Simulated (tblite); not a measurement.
## Geometry relaxation of C5H7P2 (charge −1)

The run: geometry relaxation of C5H7P2, charge −1, SMILES Cc1pc[p-]c1C. Method and program: GFN2-xTB geometry optimisation, gas phase (tblite 0.8.0).

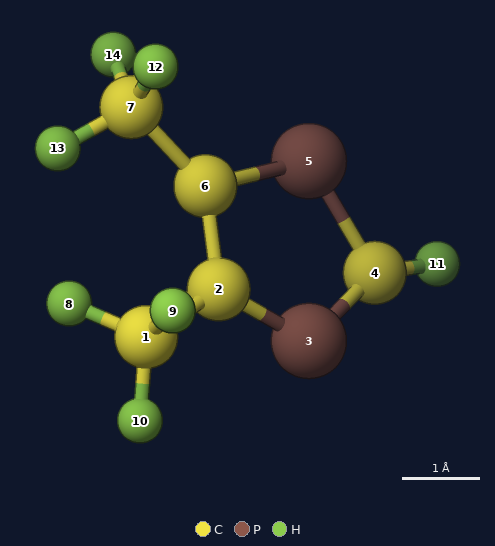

*The structure as given in the input (ball-and-stick view, seen at a tilt; atoms are numbered from 1 in the order of the input).*

Input file
```
{"job": {"kind": "relax", "xc": "GFN2-xTB", "basis": "xTB"}, "charge": -1, "multiplicity": 1}
C     -1.347600    -1.275800     0.026900
C      0.048800    -0.761500    -0.013500
P      1.351900    -1.575200    -0.057400
C      2.717700    -0.782200    -0.093700
P      2.021100     0.775500    -0.021800
C      0.205900     0.607300     0.019400
C     -0.735400     1.752100     0.072300
H     -1.929600    -0.593400    -0.641400
H     -1.672200    -1.163400     1.086500
H     -1.469100    -2.293800    -0.348000
H      3.788500    -0.761700    -0.118800
H     -1.006200     2.062900     1.087000
H     -1.663200     1.425000    -0.457900
H     -0.311300     2.583800    -0.561700
```

The first line tells a small driver script what to run in tblite; the rest is the geometry in Å.

Run on 1 CPU thread, shared host.

Launch command:
```bash
OMP_NUM_THREADS=1 python <driver script> task.json out
```

What the program printed
```
step      E/eV     max force
  0    -526.84503   16.171
  1    -529.31791    4.635
  2    -529.92332    2.251
  3    -530.19157    1.536
  4    -530.34275    1.492
  5    -530.42208    0.983
  6    -530.46467    0.520
  7    -530.47812    0.311
  8    -530.49103    0.301
  9    -530.50132    0.258
 10    -530.50769    0.181
 11    -530.51009    0.120
 12    -530.51126    0.106
 13    -530.51240    0.096
 14    -530.51369    0.100
 15    -530.51503    0.094
 16    -530.51628    0.086
 17    -530.51726    0.075
 18    -530.51807    0.076
 19    -530.51902    0.076
 20    -530.52025    0.102
 21    -530.52166    0.105
 22    -530.52288    0.101
 23    -530.52381    0.085
 24    -530.52467    0.080
 25    -530.52575    0.105
 26    -530.52702    0.115
 27    -530.52816    0.104
 28    -530.52909    0.118
 29    -530.53024    0.127
 30    -530.53228    0.197
 31    -530.53533    0.221
 32    -530.53860    0.200
 33    -530.54137    0.137
 34    -530.54352    0.140
 35    -530.54478    0.195
 36    -530.54747    0.180
 37    -530.54988    0.119
 38    -530.55277    0.114
 39    -530.55395    0.113
 40    -530.55675    0.109
 41    -530.55807    0.092
 42    -530.55873    0.092
 43    -530.55979    0.112
 44    -530.56143    0.097
 45    -530.56269    0.081
 46    -530.56345    0.079
 47    -530.56417    0.078
 48    -530.56473    0.068
 49    -530.56506    0.031
 50    -530.56519    0.022
 51    -530.56526    0.025
 52    -530.56531    0.022
 53    -530.56538    0.014
 54    -530.56541    0.011
 55    -530.56544    0.012
 56    -530.56547    0.013
 57    -530.56550    0.014
 58    -530.56553    0.014
 59    -530.56555    0.014
 60    -530.56558    0.016
 61    -530.56562    0.018
 62    -530.56569    0.019
 63    -530.56577    0.021
 64    -530.56583    0.024
 65    -530.56588    0.019
 66    -530.56593    0.019
 67    -530.56599    0.016
 68    -530.56603    0.016
 69    -530.56607    0.020
 70    -530.56609    0.018
 71    -530.56612    0.012
 72    -530.56616    0.013
 73    -530.56620    0.012
 74    -530.56623    0.013
 75    -530.56626    0.014
 76    -530.56630    0.018
 77    -530.56636    0.022
 78    -530.56643    0.023
 79    -530.56648    0.019
 80    -530.56652    0.016
 81    -530.56655    0.013
 82    -530.56657    0.011
 83    -530.56660    0.009
```

Trajectory as extended XYZ (Å, eV, eV/Å), 8 of the 84 frames kept, from step=0 to step=83
```
14
Properties=species:S:1:pos:R:3:forces:R:3 step=0 energy=-526.84503
C    -1.3476   -1.2758    0.0269   -0.9340   0.2590   0.0050
C     0.0488   -0.7615   -0.0135   -8.5840   5.5550   0.2220
P     1.3519   -1.5752   -0.0574    2.9940 -15.8860  -0.4120
C     2.7177   -0.7822   -0.0937    3.8090   4.2500  -0.0230
P     2.0211    0.7755   -0.0218   -0.0580   6.2630   0.0860
C     0.2059    0.6073    0.0194    3.3960   1.0480   0.2200
C    -0.7354    1.7521    0.0723   -0.4880   0.1980  -1.4620
H    -1.9296   -0.5934   -0.6414   -0.0200  -0.6300   0.6300
H    -1.6722   -1.1634    1.0865   -0.3200  -0.3190  -0.7960
H    -1.4691   -2.2938   -0.3480    0.1160   0.0580   0.3250
H     3.7885   -0.7617   -0.1188   -0.0350  -0.7040  -0.0010
H    -1.0062    2.0629    1.0870    0.2230   0.0910  -0.2750
H    -1.6632    1.4250   -0.4579    0.2830   0.3460   0.4270
H    -0.3113    2.5838   -0.5617   -0.3820  -0.5290   1.0540
14
Properties=species:S:1:pos:R:3:forces:R:3 step=12 energy=-530.51126
C    -1.3662   -1.2410    0.0292   -0.0210   0.0230   0.0030
C     0.0475   -0.7269   -0.0148   -0.0500   0.0480  -0.0010
P     1.4032   -1.8448   -0.0785    0.0350  -0.0220   0.0090
C     2.5865   -0.5907   -0.0748    0.0280  -0.0300  -0.0080
P     2.0553    1.0502   -0.0272    0.0570  -0.0810  -0.0370
C     0.3495    0.6157    0.0009    0.0260   0.0200  -0.0130
C    -0.6874    1.7070    0.0272    0.0150   0.0020  -0.0060
H    -2.0158   -0.6404   -0.6113   -0.0450  -0.0650  -0.0350
H    -1.7639   -1.1903    1.0470   -0.0150  -0.0100  -0.0080
H    -1.4103   -2.2772   -0.3067    0.0450   0.0230   0.0440
H     3.6419   -0.8384   -0.1112   -0.0310   0.0480   0.0160
H    -0.9270    2.0046    1.0517   -0.0150  -0.0380   0.0060
H    -1.6118    1.3897   -0.4576   -0.0040   0.0400  -0.0120
H    -0.3021    2.5820   -0.4962   -0.0250   0.0410   0.0410
14
Properties=species:S:1:pos:R:3:forces:R:3 step=24 energy=-530.52467
C    -1.3676   -1.2451    0.0297    0.0260   0.0420   0.0010
C     0.0401   -0.7090   -0.0273    0.0300  -0.0080   0.0140
P     1.3906   -1.8420   -0.0590   -0.0710   0.0090  -0.0110
C     2.5864   -0.6024   -0.0821   -0.0350  -0.0030  -0.0040
P     2.0690    1.0420   -0.0833   -0.0470   0.0290   0.0030
C     0.3545    0.6321   -0.0354   -0.0050  -0.0110   0.0230
C    -0.6839    1.7241    0.0313    0.0140  -0.0410   0.0010
H    -2.0357   -0.7095   -0.6500    0.0400  -0.0170  -0.0400
H    -1.7835   -1.1527    1.0377    0.0200  -0.0040  -0.0060
H    -1.3610   -2.3003   -0.2473   -0.0380   0.0470   0.0520
H     3.6378   -0.8584   -0.0972    0.0400   0.0300  -0.0170
H    -0.9463    1.9482    1.0704   -0.0160  -0.0500  -0.0330
H    -1.5973    1.4300   -0.4907    0.0200   0.0360  -0.0030
H    -0.3039    2.6426   -0.4190    0.0220  -0.0590   0.0190
14
Properties=species:S:1:pos:R:3:forces:R:3 step=36 energy=-530.54747
C    -1.3711   -1.2341    0.0490    0.0940   0.0410  -0.0290
C     0.0428   -0.7263   -0.0245    0.1730  -0.0440   0.0190
P     1.4045   -1.8508   -0.0573   -0.1380   0.1110  -0.0130
C     2.5828   -0.5939   -0.1236   -0.0340  -0.0270  -0.0030
P     2.0539    1.0441   -0.1482   -0.0620   0.0370   0.0270
C     0.3489    0.6145   -0.0584    0.0340   0.0090   0.0120
C    -0.6873    1.7002    0.0451    0.0140  -0.0020   0.0110
H    -1.9719   -0.8119   -0.7609   -0.0390  -0.0430  -0.0030
H    -1.8395   -0.9519    0.9962   -0.0100  -0.0370  -0.0080
H    -1.3653   -2.3203   -0.0406   -0.0910   0.0370   0.0390
H     3.6379   -0.8215   -0.1453    0.1170  -0.0700  -0.0340
H    -1.0693    1.7592    1.0674   -0.0630   0.0010   0.0230
H    -1.5380    1.5354   -0.6205    0.0380  -0.0550  -0.0370
H    -0.2291    2.6569   -0.2005   -0.0320   0.0420  -0.0040
14
Properties=species:S:1:pos:R:3:forces:R:3 step=47 energy=-530.56417
C    -1.3635   -1.2096    0.0671    0.0050   0.0210  -0.0120
C     0.0586   -0.7226   -0.0086   -0.0170   0.0200   0.0070
P     1.4059   -1.8458   -0.0845    0.0590  -0.0480  -0.0180
C     2.5932   -0.5965   -0.1649    0.0220  -0.0030  -0.0060
P     2.0696    1.0469   -0.1427   -0.0030  -0.0230   0.0270
C     0.3694    0.6194   -0.0250   -0.0350   0.0150  -0.0160
C    -0.6914    1.6808    0.0614   -0.0470   0.0090  -0.0140
H    -1.9279   -0.9049   -0.8195    0.0040   0.0230  -0.0010
H    -1.8704   -0.7918    0.9414   -0.0080  -0.0380   0.0070
H    -1.3920   -2.2977    0.1275    0.0330   0.0350   0.0320
H     3.6487   -0.8356   -0.2290   -0.0280  -0.0160  -0.0030
H    -1.2230    1.6242    1.0156    0.0110   0.0140   0.0260
H    -1.4339    1.5632   -0.7317   -0.0100  -0.0120  -0.0500
H    -0.2441    2.6695   -0.0292    0.0140   0.0020   0.0210
14
Properties=species:S:1:pos:R:3:forces:R:3 step=59 energy=-530.56555
C    -1.3616   -1.2066    0.0701   -0.0020  -0.0040  -0.0020
C     0.0594   -0.7195   -0.0071    0.0000  -0.0020   0.0040
P     1.4051   -1.8472   -0.0971   -0.0060   0.0010   0.0030
C     2.5936   -0.5989   -0.1651   -0.0060  -0.0010  -0.0010
P     2.0720    1.0449   -0.1244   -0.0020   0.0020  -0.0020
C     0.3687    0.6223   -0.0205    0.0010  -0.0020  -0.0060
C    -0.6956    1.6824    0.0568    0.0010  -0.0030   0.0010
H    -1.9288   -0.8943   -0.8119   -0.0070   0.0040   0.0040
H    -1.8695   -0.8042    0.9513    0.0130  -0.0010   0.0000
H    -1.3818   -2.2942    0.1241    0.0030  -0.0030  -0.0020
H     3.6468   -0.8435   -0.2330    0.0000   0.0050   0.0020
H    -1.2289    1.6296    1.0107   -0.0020   0.0080   0.0000
H    -1.4327    1.5575   -0.7414    0.0110   0.0060  -0.0070
H    -0.2473    2.6711   -0.0345   -0.0040  -0.0090   0.0070
14
Properties=species:S:1:pos:R:3:forces:R:3 step=71 energy=-530.56612
C    -1.3617   -1.2116    0.0768    0.0020   0.0030   0.0070
C     0.0570   -0.7201   -0.0119    0.0000   0.0000   0.0120
P     1.4031   -1.8473   -0.1019    0.0010   0.0030   0.0030
C     2.5909   -0.5984   -0.1667    0.0070   0.0030   0.0010
P     2.0689    1.0450   -0.1244    0.0060  -0.0010  -0.0040
C     0.3659    0.6219   -0.0226    0.0000  -0.0020  -0.0030
C    -0.6941    1.6862    0.0509   -0.0100  -0.0040  -0.0040
H    -1.9434   -0.8930   -0.7933    0.0010   0.0070   0.0030
H    -1.8561   -0.8188    0.9699   -0.0020  -0.0030  -0.0050
H    -1.3766   -2.2999    0.1225   -0.0050   0.0030  -0.0060
H     3.6448   -0.8407   -0.2311    0.0010  -0.0030  -0.0040
H    -1.2542    1.6196    0.9884    0.0050  -0.0050  -0.0010
H    -1.4094    1.5838   -0.7702    0.0020   0.0030  -0.0030
H    -0.2360    2.6728   -0.0084   -0.0070  -0.0040   0.0030
14
Properties=species:S:1:pos:R:3:forces:R:3 step=83 energy=-530.56660
C    -1.3609   -1.2100    0.0857    0.0060   0.0050  -0.0010
C     0.0582   -0.7204   -0.0033    0.0060   0.0050  -0.0050
P     1.4045   -1.8475   -0.0895    0.0020   0.0010   0.0010
C     2.5918   -0.5987   -0.1671    0.0030  -0.0010  -0.0010
P     2.0694    1.0448   -0.1339    0.0020   0.0000  -0.0050
C     0.3667    0.6216   -0.0260    0.0000   0.0050   0.0080
C    -0.6951    1.6848    0.0424   -0.0070  -0.0050   0.0010
H    -1.9472   -0.8645   -0.7705   -0.0090   0.0000  -0.0020
H    -1.8475   -0.8405    0.9927   -0.0020   0.0060   0.0070
H    -1.3799   -2.2988    0.1022   -0.0020  -0.0040  -0.0050
H     3.6453   -0.8416   -0.2361    0.0000  -0.0010   0.0030
H    -1.2770    1.5971    0.9645   -0.0020   0.0030   0.0030
H    -1.3907    1.5998   -0.7975    0.0020  -0.0050  -0.0040
H    -0.2383    2.6733    0.0141    0.0020  -0.0080   0.0010
```

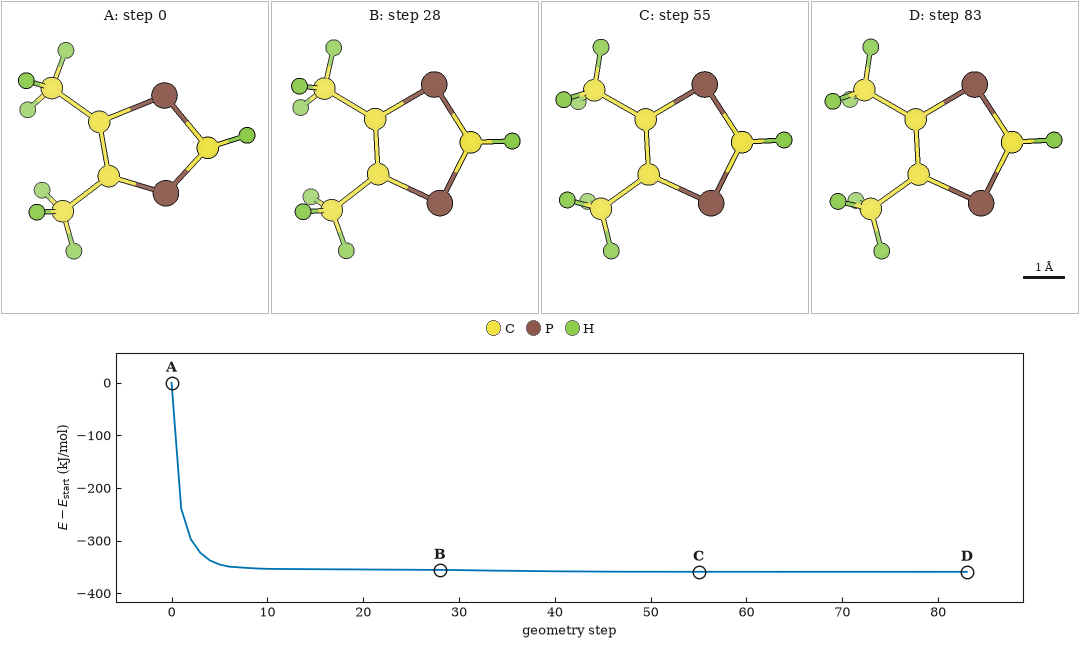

*Frames of the relaxation (ball-and-stick view, seen at a tilt) above the curves, on which the letters mark them (steps are counted from 0).*

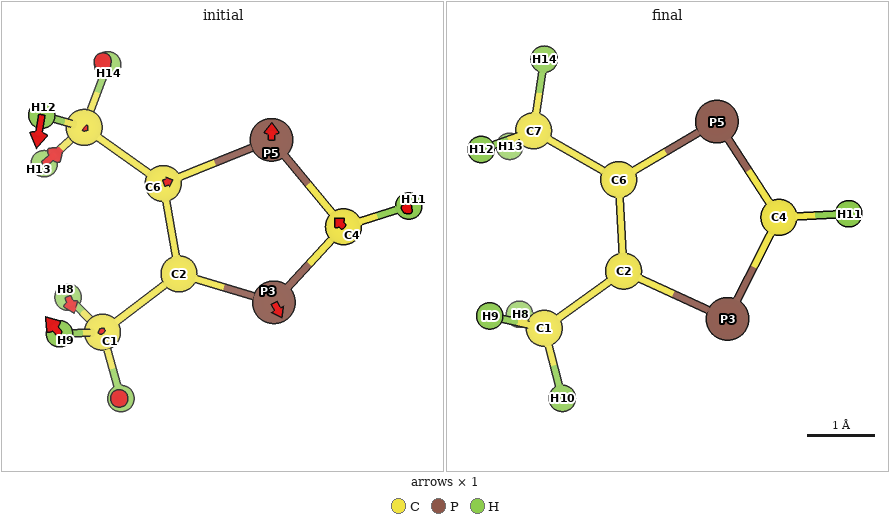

*Before (left) and after (right) the relaxation, at one scale (ball-and-stick view, seen at a tilt). The red arrows give the displacements, at true length.*

H14 moves most after the best rigid fit: 0.59 Å. By element the largest moves are H 0.59 Å, P 0.29 Å, C 0.23 Å. Distances before and after: C2–P3 1.537 → 1.758 Å, P3–C4 1.580 → 1.725 Å, P5–C6 1.823 → 1.758 Å, C7–H14 1.129 → 1.089 Å. Among the angles that change: P3–C4–H11 151.0° → 120.7°, C2–P3–C4 117.9° → 93.7°, P3–C4–P5 96.0° → 118.7°. The energy falls by 359.1 kJ/mol in 83 geometry steps. The largest force component goes from 16 to 0.009 eV/Å. (Atoms are counted from 1 in the order of the input.)

Summary

```csv
quantity,value
outcome,converged
total energy,−530.5666 eV
peak memory,0.18 GiB
```
